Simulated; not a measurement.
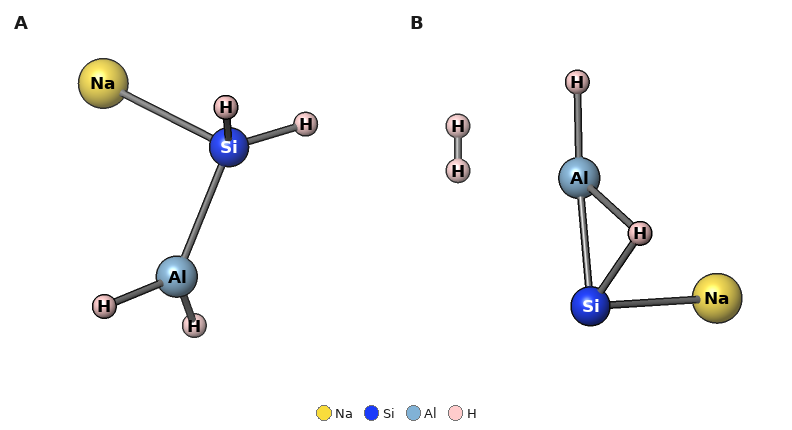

2 stationary structures of one formula. Geometries: PBE0-D4/def2-TZVP. Electronic energies: PBE0-D4/def2-TZVPP, without zero-point energy. No frequency run is at hand to confirm each as a minimum. Each is one conformer, not always the lowest.

**Which is lowest in energy, and by how much?**

A is lowest (Cs); B lies 30.5 kcal/mol above it (C1).

Give E(B) − E(A) in kcal/mol at these levels too: ωB97M-V/def2-TZVPP; RHF-CCSD(T) (frozen core)/def2-TZVPP; r2SCAN-D4/def2-TZVPP; B3LYP-D4/def2-TZVPP; PBE-D4/def2-TZVPP; PBE0-D4/def2-TZVPP; PBE0-D4/def2-TZVP.

```json
{"level": "ωB97M-V/def2-TZVPP", "E(B) − E(A) (kcal/mol)": "+30.9"}
{"level": "RHF-CCSD(T) (frozen core)/def2-TZVPP", "E(B) − E(A) (kcal/mol)": "+29.4"}
{"level": "r2SCAN-D4/def2-TZVPP", "E(B) − E(A) (kcal/mol)": "+29.9"}
{"level": "B3LYP-D4/def2-TZVPP", "E(B) − E(A) (kcal/mol)": "+31.4"}
{"level": "PBE-D4/def2-TZVPP", "E(B) − E(A) (kcal/mol)": "+26.3"}
{"level": "PBE0-D4/def2-TZVPP", "E(B) − E(A) (kcal/mol)": "+30.5"}
{"level": "PBE0-D4/def2-TZVP", "E(B) − E(A) (kcal/mol)": "+30.5"}
```

Time and hardware: 14 timed runs behind this (inputs of 7 atoms) needed 2.1 to 35 s of wall time each (median 4.5 s), on 2 threads of Arm Neoverse V2. For example: PBE-D4/def2-TZVPP (2 runs), 2.1 to 2.4 s each; PBE0-D4/def2-TZVP (2 runs), 33 to 35 s each. Each time covers all that its run computed. The hosts were shared with other jobs. The program was a development build.
